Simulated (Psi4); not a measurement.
**CHP (methylidynephosphane) at CEPA(3)/6-311G(2df,2pd)**

Aim: the energy change on altering one bond length of CHP (methylidynephosphane) at CEPA(3)/6-311G(2df,2pd), from 2 runs. 

The results are computed with Psi4 1.11.

5 further runs of the same task are left out: 5 set aside as unsound or not needed.

**1. Starting point**

CHP has 3 atoms, charge 0, and is taken as a singlet. SMILES: `C#P`. The coordinates come from a GFN2-xTB relaxation.

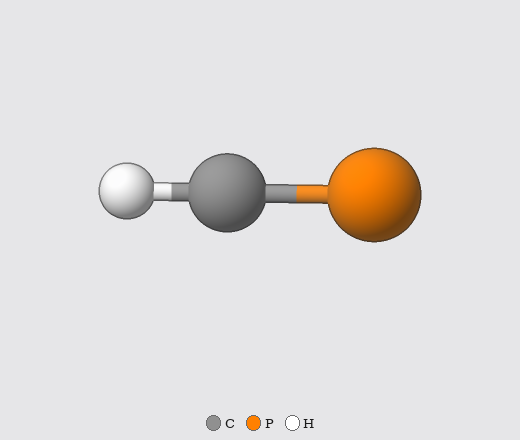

The structure, seen from a chosen angle (carbon grey, phosphorus orange, hydrogen white).

**2. A single-point energy at CEPA(3)/6-311G(2df,2pd)**

The input, input.json:

```json
{
 "schema_name": "qcschema_input",
 "schema_version": 1,
 "molecule": {
  "schema_name": "qcschema_molecule",
  "schema_version": 2,
  "symbols": ["C", "P", "H"],
  "geometry": [-0.25908145, 0.11308121, -0.1255534, 2.17171106, -0.96882479, 1.08509964, -1.91262961, 0.85574358, -0.95954623],
  "molecular_charge": 0,
  "molecular_multiplicity": 1
 },
 "driver": "energy",
 "model": {
  "method": "cepa(3)",
  "basis": "6-311G(2df,2pd)"
 },
 "keywords": {
  "scf_type": "pk",
  "freeze_core": true
 }
}
```

The run is started by

```
$ psi4 --qcschema input.json -n 1 --memory 1600MB
```

stdout:

```text
[...]
  Running in cs symmetry.
[...]
  Nuclear repulsion =   36.845191639399886
[...]
  Multiplicity = 1
[...]
  Nalpha       = 11
  Nbeta        = 11
[...]
    Number of basis functions: 82
[...]
   @RHF iter   1:  -379.09822149563195   -7.15075e-01   5.18762e-03 ADIIS/DIIS
[...]
   @RHF iter  10:  -379.14511428106255   -1.40972e-11   9.03121e-09 DIIS
[...]
    Orbital Energies [Eh]
    ---------------------
    Doubly Occupied:
       1Ap   -79.952554     2Ap   -11.279258     3Ap    -7.497063
       4Ap    -5.389733     5Ap    -5.389197     1App   -5.389197
       6Ap    -0.966134     7Ap    -0.735104     8Ap    -0.496477
       9Ap    -0.382479     2App   -0.382479
[...]
  @RHF Final Energy:  -379.14511428106255
   => Energetics <=
    Nuclear Repulsion Energy =             36.8451916393998857
    One-Electron Energy =                -596.2612630789269588
    Two-Electron Energy =                 180.2709571584645118
    Total Energy =                       -379.1451142810625470
[...]
 Multipole Moments:
 ------------------------------------------------------------------------------------
     Multipole            Electronic (a.u.)      Nuclear  (a.u.)        Total (a.u.)
 ------------------------------------------------------------------------------------
 L = 1.  Multiply by 2.5417464519 to convert [e a0] to [Debye]
 Dipole X            :         -1.2480146            1.3378075            0.0897929
 Dipole Y            :         -1.8989270            2.0305251            0.1315981
 Dipole Z            :          0.0000000            0.0000000            0.0000000
 Magnitude           :                                                    0.1593136
[...]
      * SCS-MP2 total energy:                 -379.441181967078
[...]
      * MP2 total energy:                     -379.443191606270
[...]
```

The result, in JSON:

```text
{
 "driver": "energy",
 "model": {
  "method": "cepa(3)",
  "basis": "6-311G(2df,2pd)"
 },
 "success": true,
 "return_result": -379.4531080737756,
 "properties": {
  "calcinfo_nbasis": 82,
  "calcinfo_nmo": 82,
  "calcinfo_nalpha": 11,
  "calcinfo_nbeta": 11,
  "calcinfo_natom": 3,
  "nuclear_repulsion_energy": 36.845191639399886,
  "return_energy": -379.4531080737756,
  "scf_one_electron_energy": -596.261263078927,
  "scf_two_electron_energy": 180.2709571584645,
  "scf_dipole_moment": [0.08979290616128455, 0.1315981264917947, 0.0],
  "scf_total_energy": -379.14511428106255,
  "scf_iterations": 10,
  "mp2_same_spin_correlation_energy": -0.07110588949946332,
  "mp2_opposite_spin_correlation_energy": -0.22697143570761533,
  "mp2_singles_energy": 0.0,
  "mp2_doubles_energy": -0.29807732520707864,
  "mp2_correlation_energy": -0.29807732520707864,
  "mp2_total_energy": -379.44319160626964
 }
}
```

Run time: 5.4 s. Hardware: 1 thread of Intel Xeon Platinum 8488C (Sapphire Rapids), shared host; peak memory 0.34 GiB.

**3. The distorted shape at the same level**

The input, input.inp:

```
memory 1600 MB

molecule system {
  0 1
  C     -1.037531     0.460607    -0.514898
  P      1.149220    -0.512680     0.574210
  H     -1.912551     0.853607    -0.956228
}

set {
  basis 6-311G(2df,2pd)
  scf_type pk
  freeze_core true
}

energy_value, wavefunction = energy("cepa(3)", return_wfn=True)
```

The run is started by

```
$ psi4 -i input.inp -o input.out -n 1
```

input.out:

```text
[...]
  Running in cs symmetry.
[...]
  Nuclear repulsion =   23.271534635005079
[...]
  Multiplicity = 1
[...]
  Nalpha       = 11
  Nbeta        = 11
[...]
    Number of basis functions: 82
[...]
   @RHF iter   1:  -378.74103294221896   -1.16089e+00   3.25167e-03 ADIIS/DIIS
[...]
   @RHF iter  17:  -378.80767321777211   -3.75167e-12   4.84450e-09 DIIS
[...]
    Orbital Energies [Eh]
    ---------------------
    Doubly Occupied:
       1Ap   -79.999964     2Ap   -11.442666     3Ap    -7.533667
       4Ap    -5.424726     1App   -5.422648     5Ap    -5.422648
       6Ap    -0.937944     7Ap    -0.708614     8Ap    -0.533395
       9Ap    -0.282034     2App   -0.282032
[...]
  @RHF Final Energy:  -378.80767321777211
   => Energetics <=
    Nuclear Repulsion Energy =             23.2715346350050787
    One-Electron Energy =                -568.1777424532724581
    Two-Electron Energy =                 166.0985346004952703
    Total Energy =                       -378.8076732177721055
[...]
 Multipole Moments:
 ------------------------------------------------------------------------------------
     Multipole            Electronic (a.u.)      Nuclear  (a.u.)        Total (a.u.)
 ------------------------------------------------------------------------------------
 L = 1.  Multiply by 2.5417464519 to convert [e a0] to [Debye]
 Dipole X            :         -1.1050489            1.8914407            0.7863918
 Dipole Y            :         -1.6837218            2.8747196            1.1909978
 Dipole Z            :          0.0000000            0.0000000            0.0000000
 Magnitude           :                                                    1.4271958
[...]
      * SCS-MP2 total energy:                 -379.156237568926
[...]
      * MP2 total energy:                     -379.154749210596
[...]
```

It took 6.3 s on 1 thread of Intel Xeon Platinum 8488C (Sapphire Rapids), shared host; peak memory 0.34 GiB.

**4. Outcome**

At CEPA(3)/6-311G(2df,2pd), 6 core orbitals frozen:

| quantity | value |
| --- | --- |
| first shape: total energy | -379.45311 Eh |
| first shape: HOMO energy (Hartree–Fock orbitals) | -10.41 eV |
| first shape: LUMO energy (Hartree–Fock orbitals) | 2.07 eV |
| first shape: HOMO–LUMO gap (Hartree–Fock orbitals) | 12.48 eV |
| first shape: correlation energy (6 core orbitals frozen) | -308.0 mEh |
| distorted shape: total energy | -379.18539 Eh |
| distorted shape: HOMO energy (Hartree–Fock orbitals) | -7.67 eV |
| distorted shape: LUMO energy (Hartree–Fock orbitals) | -1.22 eV |
| distorted shape: HOMO–LUMO gap (Hartree–Fock orbitals) | 6.45 eV |
| distorted shape: correlation energy (6 core orbitals frozen) | -377.7 mEh |
| energy change with the C1–P2 bond stretched from 1.547 to 2.630 Å | 7.285 eV |

**Reading.** With the C1–P2 bond stretched from 1.547 to 2.630 Å the energy rises by 7.29 eV (168 kcal/mol). The first shape isn't relaxed at this level, so the change isn't measured from a minimum. A restricted reference can't describe the breaking bond well at this length.
